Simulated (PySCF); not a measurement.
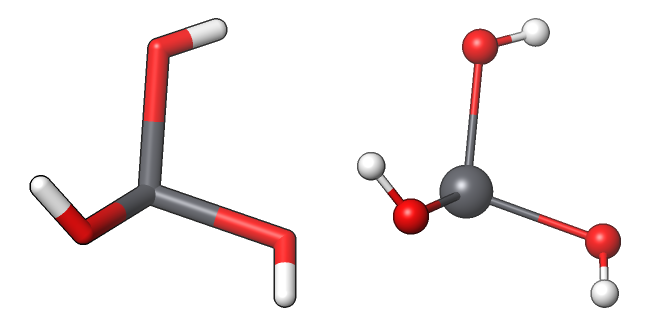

Two views of one molecule. Colours: lead dark grey, oxygen red, hydrogen white.

Charge 0, doublet. The computed structure is the end point of a PBE0/def2-SVP with core potentials optimisation.

What does the picture show?

The molecule is H₃O₃Pb. As SMILES it reads `[OH][Pb]([OH])[OH]`. The point group is C3. It is an open-shell species. Coordination: 1 Pb trigonal pyramidal; 3 O bent.

More results for the same structure follow; atom numbers are the same in all pictures, views and colours differ.

**Geometry**

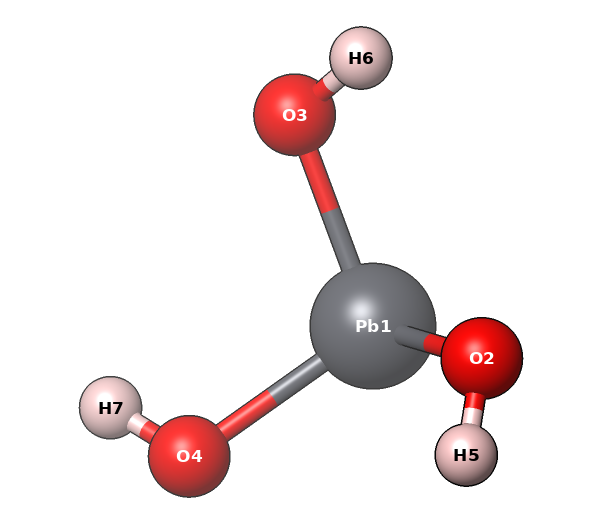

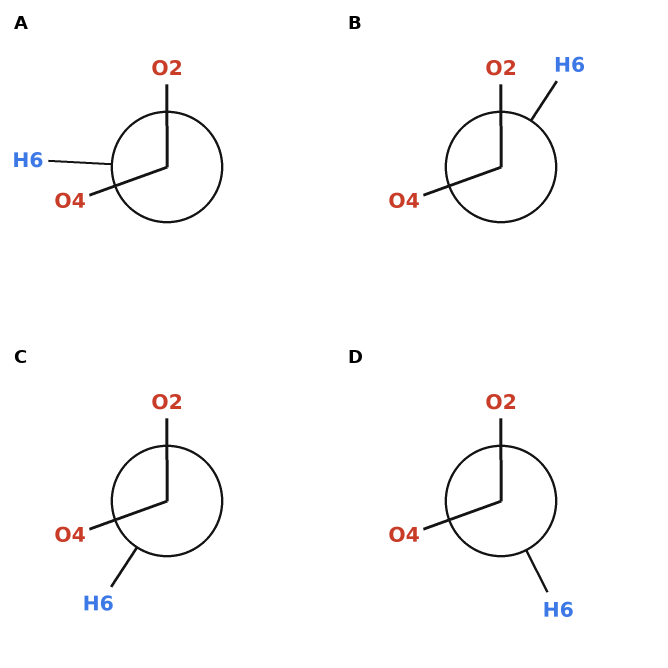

Atoms fade into the background with distance from the viewer. Bonds that would overlap in a projection are set slightly apart.

> Which Newman projection shows the view along Pb1–O3, with Pb1 in front?

B. The torsion angle O2–Pb1–O3–H6 is 33°, synclinal (gauche).

**Spin distribution**

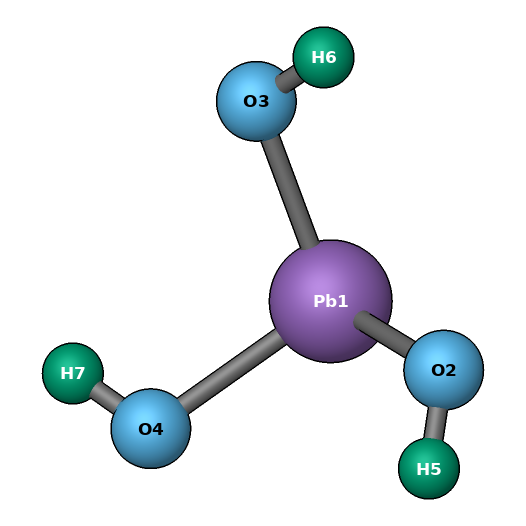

The questions are on Mulliken spin populations. Method: UKS-based PBE0, Pb def2-SVP with ECP60, O def2-SVP, H def2-SVP; scalar-relativistic core potentials; density fitting (PySCF 2.14.0).

List the Mulliken spin populations.

| atom | value (e) |
| --- | --- |
| Pb1 | 0.24 |
| O2 | 0.26 |
| O3 | 0.26 |
| O4 | 0.26 |
| H5 | 0.00 |
| H6 | 0.00 |
| H7 | 0.00 |

**Electronic properties**

Properties computed with UKS-based PBE0, Pb def2-SVP with ECP60, O def2-SVP, H def2-SVP; scalar-relativistic core potentials; density fitting (PySCF 2.14.0).

> Estimate the dipole moment.

1.75 D.

> What is the mean static polarisability?

55.1 bohr³.

> What is the ⟨S²⟩ of the determinant?

0.765.

> What is the HOMO energy (Kohn–Sham orbital)?

−7.30 eV.

**Charges**

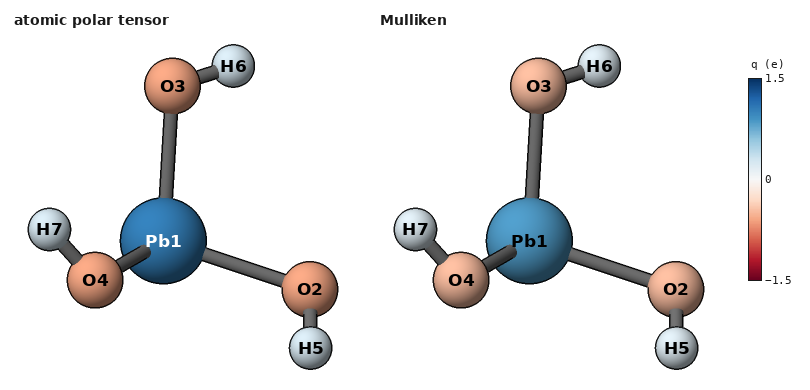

Atomic charges of one calculation by 2 schemes, on one colour scale. Method: PBE0/def2-SVP, core potentials on Pb (PySCF 2.14.0).

> Which scheme gives the most polar picture (largest mean size of the charges)?

The atomic polar tensor charges are the largest in size here.

List the charges (e), one line for each set of equivalent atoms.

| atom | atomic polar tensor | Mulliken |
| --- | --- | --- |
| Pb1 | 1.02 | 0.85 |
| O2, O3, O4 | −0.60 | −0.48 |
| H5, H6, H7 | 0.26 | 0.19 |

Mulliken values depend strongly on the basis set.

Cost: the PySCF run behind this (7 atoms in its input) took 50 s of wall time on 4 threads (processor not recorded).
